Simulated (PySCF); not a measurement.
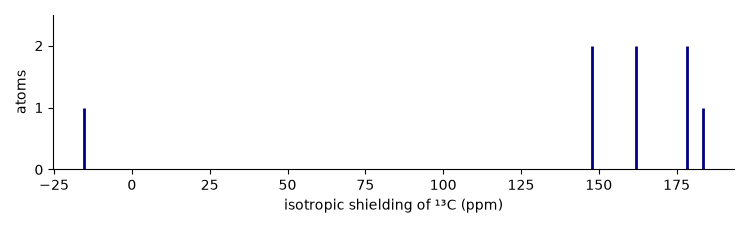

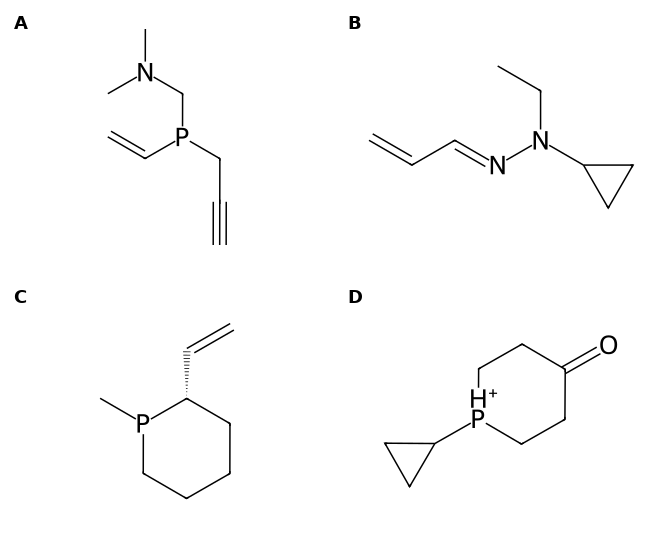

The sticks are computed shieldings of one of the molecules, for one fixed geometry (GFN2-xTB) with near-equal lines merged to their mean. Low shielding means a high chemical shift. Method: GIAO PBE0/pcSseg-1 NMR shielding, non-relativistic, gas phase (PySCF 2.14.0).

**Which molecule gives this pattern?**

D, `O=C1CC[PH+](C2CC2)CC1`. Its 8 C atoms give lines at −15.3, 147.9 (2 atoms), 162.0 (2 atoms), 178.5 (2 atoms), 183.4 ppm.

The geometry is semi-empirical. Around P such bond lengths and angles can be off by a tenth of an ångström or more and by several degrees, and values that hang on the shape move with them.

Run times: 4 timed runs behind this (PBE0/pcSseg-1 NMR shielding; inputs of 24 atoms) took 46 to 74 s of wall time each, on one thread of Arm Neoverse V1 or Arm Neoverse V2. The hosts were shared with other jobs.
